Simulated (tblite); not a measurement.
C3H9NO2Si: geometry relaxation

- system: C3H9NO2Si, SMILES CN[SiH2]OC(C)=O
- method: GFN2-xTB geometry optimisation, gas phase (tblite 0.8.0)

It belongs to a series of runs on one base structure; here: H on Si replaced by NHCH3.

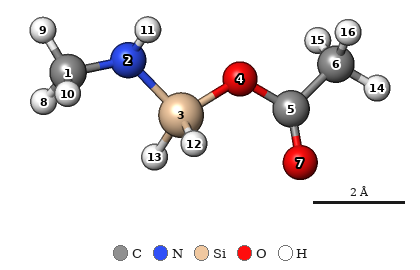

The starting structure (ball-and-stick view, seen at a tilt; atoms are numbered from 1 in the order of the input).

**Key numbers**

- outcome: converged
- total energy: −649.9117 eV
- hardware: 1 CPU thread, shared host
- wall time: 1.6 s
- peak memory: 0.18 GiB

**Input**
```
{"job": {"kind": "relax", "xc": "GFN2-xTB", "basis": "xTB"}, "charge": 0, "multiplicity": 1}
C     -3.123600     0.310300    -0.385200
N     -1.698100     0.520500    -0.423600
Si    -0.557200    -0.514400     0.346200
O      0.918200     0.086700    -0.069000
C      2.068600    -0.493900     0.372700
C      3.240100     0.255600    -0.193000
O      2.170400    -1.464600     1.093000
H     -3.403300    -0.656700    -0.797000
H     -3.618500     1.076100    -0.991800
H     -3.533500     0.386900     0.638400
H     -1.492100     1.465000    -0.120300
H     -0.814100    -0.394400     1.797200
H     -0.784500    -1.875100    -0.170900
H      4.174600    -0.219600     0.145200
H      3.216800     0.237100    -1.280700
H      3.228700     1.289300     0.181600
```

The first line tells a small driver script what to run in tblite; the rest is the geometry in Å.

Run as:
```bash
OMP_NUM_THREADS=1 python <driver script> task.json out
```

**The program's output**
```
step      E/eV     max force
  0    -649.62062    1.702
  1    -649.69746    1.395
  2    -649.73553    0.922
  3    -649.75859    0.505
  4    -649.77940    0.455
  5    -649.79761    0.509
  6    -649.81531    0.468
  7    -649.82835    0.399
  8    -649.84004    0.262
  9    -649.85136    0.297
 10    -649.86168    0.264
 11    -649.87010    0.288
 12    -649.87610    0.212
 13    -649.87983    0.163
 14    -649.88208    0.143
 15    -649.88346    0.084
 16    -649.88457    0.081
 17    -649.88554    0.087
 18    -649.88631    0.082
 19    -649.88703    0.071
 20    -649.88783    0.072
 21    -649.88863    0.077
 22    -649.88925    0.061
 23    -649.88968    0.064
 24    -649.89014    0.074
 25    -649.89083    0.079
 26    -649.89178    0.101
 27    -649.89279    0.092
 28    -649.89361    0.100
 29    -649.89436    0.089
 30    -649.89517    0.081
 31    -649.89603    0.092
 32    -649.89678    0.069
 33    -649.89742    0.073
 34    -649.89812    0.090
 35    -649.89905    0.089
 36    -649.90006    0.101
 37    -649.90082    0.065
 38    -649.90133    0.063
 39    -649.90175    0.059
 40    -649.90213    0.057
 41    -649.90253    0.042
 42    -649.90293    0.050
 43    -649.90335    0.065
 44    -649.90381    0.066
 45    -649.90439    0.065
 46    -649.90500    0.060
 47    -649.90551    0.060
 48    -649.90585    0.041
 49    -649.90606    0.050
 50    -649.90629    0.046
 51    -649.90668    0.058
 52    -649.90709    0.061
 53    -649.90745    0.061
 54    -649.90777    0.049
 55    -649.90811    0.049
 56    -649.90849    0.054
 57    -649.90883    0.047
 58    -649.90908    0.039
 59    -649.90929    0.039
 60    -649.90952    0.042
 61    -649.90977    0.055
 62    -649.91002    0.037
 63    -649.91022    0.032
 64    -649.91037    0.029
 65    -649.91046    0.030
 66    -649.91064    0.037
 67    -649.91077    0.037
 68    -649.91088    0.024
 69    -649.91096    0.019
 70    -649.91104    0.019
 71    -649.91110    0.026
 72    -649.91116    0.024
 73    -649.91121    0.023
 74    -649.91127    0.024
 75    -649.91133    0.022
 76    -649.91141    0.034
 77    -649.91151    0.034
 78    -649.91159    0.020
 79    -649.91165    0.017
 80    -649.91168    0.015
 81    -649.91171    0.014
 82    -649.91173    0.010
```

**Trajectory as extended XYZ (Å, eV, eV/Å), 7 of the 83 frames kept, from step=0 to step=82**
```
16
Properties=species:S:1:pos:R:3:forces:R:3 step=0 energy=-649.62062
C    -3.1236    0.3103   -0.3852   -0.3250   0.2680   0.1770
N    -1.6981    0.5205   -0.4236    0.4220   0.2140   0.0080
Si   -0.5572   -0.5144    0.3462   -1.0160  -0.6360   0.2880
O     0.9182    0.0867   -0.0690    0.7950  -0.9350   0.7920
C     2.0686   -0.4939    0.3727   -0.2160  -0.1530  -0.0550
C     3.2401    0.2556   -0.1930    0.7630  -0.0300   0.4260
O     2.1704   -1.4646    1.0930   -0.7720   1.2350  -0.8800
H    -3.4033   -0.6567   -0.7970    0.2820  -0.0610   0.0930
H    -3.6185    1.0761   -0.9918    0.0830  -0.0570   0.0320
H    -3.5335    0.3869    0.6384    0.0960  -0.1320  -0.2310
H    -1.4921    1.4650   -0.1203   -0.1590   0.2310  -0.3610
H    -0.8141   -0.3944    1.7972    0.4060  -0.2330  -0.0530
H    -0.7845   -1.8751   -0.1709    0.2030   0.2820   0.1020
H     4.1746   -0.2196    0.1452   -0.3380   0.1510  -0.1160
H     3.2168    0.2371   -1.2807   -0.1340   0.1640   0.0930
H     3.2287    1.2893    0.1816   -0.0900  -0.3080  -0.3140
16
Properties=species:S:1:pos:R:3:forces:R:3 step=14 energy=-649.88208
C    -3.0855    0.3287   -0.3714   -0.0320   0.0100   0.0090
N    -1.6626    0.5681   -0.3546    0.0070  -0.0120  -0.0400
Si   -0.6071   -0.5323    0.4233   -0.0440  -0.0300  -0.0100
O     0.8632    0.0883   -0.0318    0.0790   0.1180  -0.0140
C     2.0030   -0.4627    0.3486   -0.0610   0.0570  -0.0130
C     3.2108    0.2608   -0.1897    0.0120  -0.0510   0.0570
O     2.0522   -1.4346    1.0537   -0.0050  -0.0200  -0.0130
H    -3.2621   -0.6653   -0.7766   -0.0180  -0.0250   0.0670
H    -3.5932    1.0529   -1.0079    0.0620   0.0080  -0.0200
H    -3.5337    0.3770    0.6275    0.0120  -0.0110  -0.0190
H    -1.4444    1.5532   -0.3330    0.0460  -0.0250   0.0170
H    -0.6602   -0.5856    1.8832   -0.0080   0.0070   0.0670
H    -0.7801   -1.8514   -0.1667   -0.0240  -0.0350  -0.0510
H     4.1095   -0.2398    0.1595    0.0180   0.0340  -0.0250
H     3.1814    0.2583   -1.2773   -0.0230   0.0240   0.0310
H     3.2013    1.2934    0.1561   -0.0210  -0.0490  -0.0410
16
Properties=species:S:1:pos:R:3:forces:R:3 step=27 energy=-649.89279
C    -3.0743    0.3277   -0.3665    0.0140   0.0290  -0.0250
N    -1.6499    0.5438   -0.3664    0.0290  -0.0070  -0.0010
Si   -0.6038   -0.5472    0.4307    0.0880   0.0010   0.0060
O     0.8522    0.1486    0.0091   -0.0310  -0.0280   0.0220
C     1.9794   -0.4446    0.3511    0.0430  -0.0350   0.0060
C     3.1968    0.2635   -0.1815   -0.0180   0.0020  -0.0230
O     2.0092   -1.4510    1.0097   -0.0030   0.0180  -0.0230
H    -3.2690   -0.6820   -0.7218   -0.0190  -0.0100   0.0890
H    -3.5577    1.0295   -1.0417   -0.0510   0.0410  -0.0490
H    -3.5132    0.4404    0.6296   -0.0480  -0.0310  -0.0050
H    -1.4107    1.5235   -0.3393   -0.0050   0.0310  -0.0140
H    -0.6594   -0.6094    1.8942   -0.0320  -0.0270  -0.0290
H    -0.7521   -1.8516   -0.2029    0.0240   0.0090   0.0220
H     4.0984   -0.2372    0.1567    0.0020   0.0000   0.0120
H     3.1544    0.2559   -1.2692    0.0110   0.0170   0.0160
H     3.1920    1.2989    0.1512   -0.0030  -0.0090  -0.0030
16
Properties=species:S:1:pos:R:3:forces:R:3 step=41 energy=-649.90253
C    -3.0778    0.3450   -0.3543   -0.0190  -0.0160  -0.0010
N    -1.6490    0.5351   -0.3602   -0.0330   0.0230  -0.0110
Si   -0.5975   -0.5578    0.4297   -0.0280   0.0190  -0.0180
O     0.8522    0.1830    0.0731    0.0140  -0.0210  -0.0050
C     1.9790   -0.4478    0.3450    0.0260  -0.0180   0.0080
C     3.1941    0.2707   -0.1775   -0.0020   0.0180  -0.0030
O     2.0073   -1.4932    0.9389    0.0080  -0.0070  -0.0020
H    -3.2864   -0.6973   -0.5835   -0.0050  -0.0090   0.0280
H    -3.5491    0.9695   -1.1147    0.0320  -0.0160   0.0180
H    -3.5328    0.5741    0.6165    0.0220   0.0100  -0.0310
H    -1.3969    1.5127   -0.3769    0.0190  -0.0130   0.0040
H    -0.7203   -0.6787    1.8832    0.0190   0.0040   0.0230
H    -0.6677   -1.8547   -0.2306   -0.0310   0.0080  -0.0270
H     4.1000   -0.2254    0.1583   -0.0260  -0.0010   0.0140
H     3.1590    0.2704   -1.2651   -0.0060   0.0040  -0.0010
H     3.1781    1.3033    0.1609    0.0120   0.0160   0.0050
16
Properties=species:S:1:pos:R:3:forces:R:3 step=55 energy=-649.90811
C    -3.0826    0.3546   -0.3411    0.0380   0.0000  -0.0020
N    -1.6526    0.5359   -0.3604    0.0210  -0.0050   0.0240
Si   -0.6035   -0.5692    0.4156   -0.0280  -0.0180   0.0040
O     0.8574    0.1588    0.0880   -0.0040   0.0120  -0.0470
C     1.9932   -0.4665    0.3401   -0.0370   0.0220  -0.0220
C     3.1961    0.2871   -0.1636   -0.0010  -0.0110   0.0150
O     2.0380   -1.5305    0.8974    0.0120  -0.0060   0.0040
H    -3.2938   -0.7064   -0.4441   -0.0100  -0.0070   0.0080
H    -3.5424    0.8858   -1.1757    0.0020   0.0040   0.0210
H    -3.5403    0.7001    0.5925    0.0130   0.0160  -0.0280
H    -1.3873    1.5091   -0.3998   -0.0160  -0.0040   0.0040
H    -0.7153   -0.7173    1.8692   -0.0040   0.0000  -0.0080
H    -0.7106   -1.8455   -0.2822    0.0180   0.0030   0.0150
H     4.1047   -0.2028    0.1730    0.0050   0.0160  -0.0050
H     3.1664    0.2994   -1.2515    0.0030  -0.0030   0.0030
H     3.1651    1.3163    0.1857   -0.0120  -0.0180   0.0150
16
Properties=species:S:1:pos:R:3:forces:R:3 step=68 energy=-649.91088
C    -3.0783    0.3669   -0.3283    0.0010  -0.0020   0.0030
N    -1.6484    0.5305   -0.3505    0.0040  -0.0050  -0.0140
Si   -0.6035   -0.5914    0.4004    0.0130  -0.0040  -0.0020
O     0.8516    0.1378    0.0491   -0.0050   0.0000   0.0130
C     1.9876   -0.4781    0.3174    0.0040  -0.0030  -0.0230
C     3.1899    0.2980   -0.1509   -0.0010   0.0080  -0.0010
O     2.0340   -1.5474    0.8651    0.0020   0.0080   0.0040
H    -3.3023   -0.6960   -0.3270   -0.0140  -0.0100  -0.0010
H    -3.5270    0.8186   -1.2146   -0.0050   0.0140   0.0100
H    -3.5352    0.8106    0.5618   -0.0210   0.0090   0.0000
H    -1.3720    1.4992   -0.4073    0.0050   0.0020  -0.0100
H    -0.7046   -0.7473    1.8534    0.0120   0.0020   0.0040
H    -0.7127   -1.8648   -0.2998   -0.0030  -0.0160  -0.0020
H     4.1017   -0.1814    0.1914   -0.0010  -0.0020   0.0000
H     3.1791    0.3362   -1.2385    0.0030  -0.0100   0.0050
H     3.1326    1.3175    0.2211    0.0070   0.0080   0.0150
16
Properties=species:S:1:pos:R:3:forces:R:3 step=82 energy=-649.91173
C    -3.0858    0.3716   -0.3239    0.0050   0.0060   0.0040
N    -1.6536    0.5173   -0.3520    0.0030   0.0040  -0.0080
Si   -0.6019   -0.6021    0.3944   -0.0070   0.0020   0.0010
O     0.8498    0.1286    0.0270    0.0020   0.0010  -0.0010
C     1.9877   -0.4779    0.3078    0.0000   0.0030   0.0090
C     3.1924    0.3042   -0.1446    0.0010   0.0000  -0.0010
O     2.0356   -1.5448    0.8603    0.0010  -0.0020  -0.0030
H    -3.3267   -0.6879   -0.3147    0.0030   0.0000  -0.0020
H    -3.5299    0.8257   -1.2116   -0.0030  -0.0050   0.0070
H    -3.5368    0.8293    0.5628    0.0020  -0.0010   0.0030
H    -1.3673    1.4822   -0.4266    0.0030  -0.0070  -0.0070
H    -0.6800   -0.7465    1.8502   -0.0040   0.0020   0.0000
H    -0.7179   -1.8822   -0.2933    0.0000  -0.0020  -0.0020
H     4.1009   -0.1798    0.2008   -0.0020   0.0010  -0.0010
H     3.1908    0.3510   -1.2316    0.0030   0.0040  -0.0030
H     3.1353    1.3203    0.2379   -0.0060  -0.0050   0.0040
```

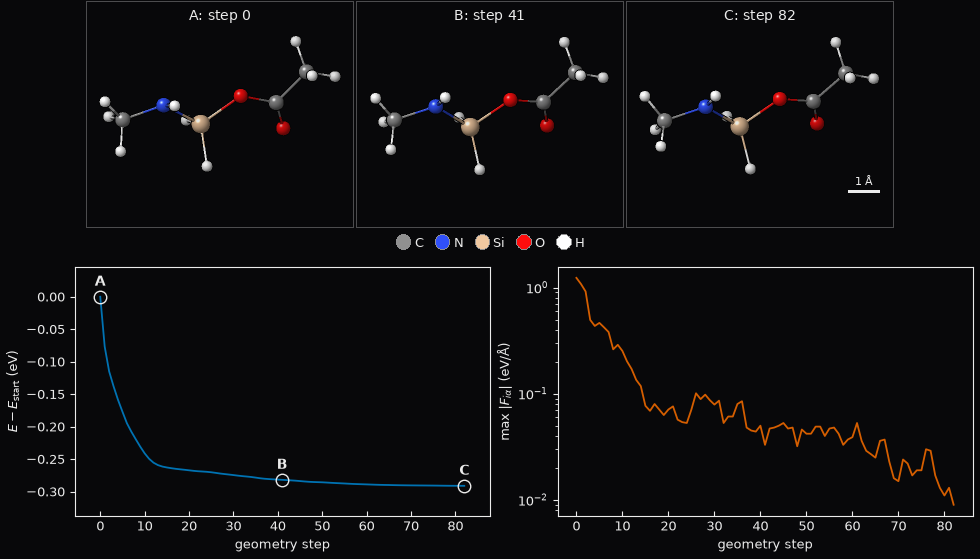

Frames of the relaxation (ball-and-stick view, seen at a tilt) above the curves, on which the letters mark them (steps are counted from 0).

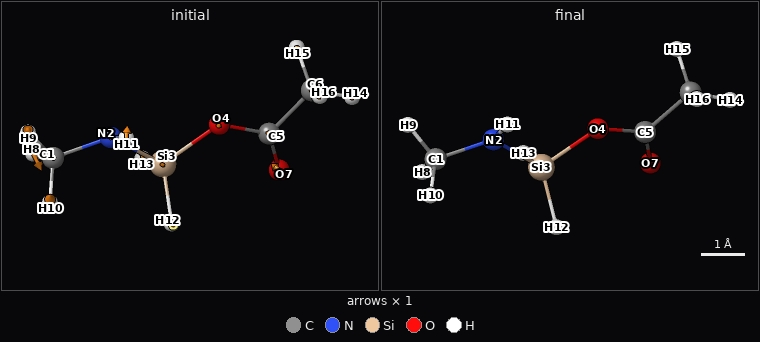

Before (left) and after (right) the relaxation, at one scale (ball-and-stick view, seen at a tilt). The orange arrows give the displacements, at true length. After 82 geometry steps the energy has fallen by 0.291 eV. Largest force component: 1.2 eV/Å at the start, 0.009 eV/Å at the end. The largest move after the best rigid fit is that of H8, 0.49 Å. Largest moves by element: H 0.49 Å, O 0.28 Å, Si 0.11 Å, C 0.10 Å, N 0.08 Å. Distances before and after: O4–C5 1.362 → 1.320 Å, Si3–O4 1.646 → 1.666 Å, Si3–H13 1.473 → 1.458 Å, N2–Si3 1.722 → 1.708 Å. Among the angles that change: Si3–N2–H11 107.0° → 119.0°, N2–Si3–H12 106.0° → 117.8°, N2–Si3–O4 105.2° → 98.8°. (Atoms are counted from 1 in the order of the input.)

Hardware: one thread of Intel Xeon at 2.5 GHz. The machine was shared with other jobs.
